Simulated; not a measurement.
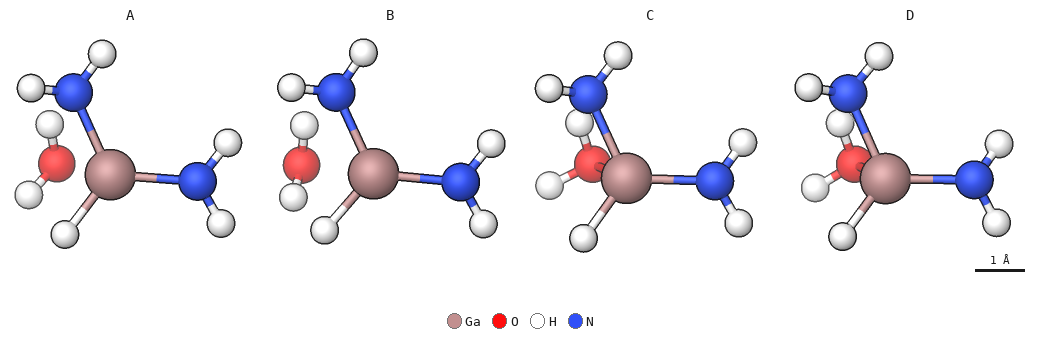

4 geometries from one relaxation of GaN2H7O, in shuffled order. A ball-and-stick model, seen at a tilt.

The run was meant to prepare an end point of a later path (reaction) calculation, from a guessed geometry; whether the relaxed structure still is that end point isn't judged here.

All numbers below come from RKS PBE-D4/def2-SVP. Set-up: no spin polarisation; force threshold 0.03 eV/Å; at most 50 steps.

Q: Put them in the order of the run, from the start to the converged end.

A: B, A, C, D. They are steps 0, 4, 7, 13, at +0.456 eV, +0.242 eV, +0.047 eV relative to the last. The energy falls by 0.456 eV in 12 accepted moves (13 points after the start). Largest force component: 0.6 eV/Å at the start, 0.011 eV/Å at the end. The line search rejected the trial step at point 1 of the run, counted from 0. The largest move after the best rigid fit is that of the O atom, 0.78 Å. By element the largest moves are O 0.78 Å, H 0.66 Å, Ga 0.21 Å, N 0.19 Å. Near-neighbour distances that change, for instance: Ga–O 2.978 → 2.228 Å, Ga–H 2.680 → 2.200 Å, Ga–N 1.859 → 1.928 Å, H–O 0.986 → 1.030 Å. New bonds form, among them: Ga–O (2.98 → 2.23 Å). Bond angles that change, for instance: N–Ga–N 120.0° → 114.6°, H–O–H 100.1° → 105.5°, Ga–N–H 122.7° → 117.6°.

The PBE-D4/def2-SVP relaxation behind this (11 atoms in its input) needed 50 s of wall time on 2 threads of Arm Neoverse N1, with a peak memory of 0.15 GiB. The command was `dft run input.yaml --threads 2 --pin off --max-ram 3072MiB --backend cpu --events-out ev --progress --plain --runs-dir out`. The host was shared, so the time is rough. The program was a development build.
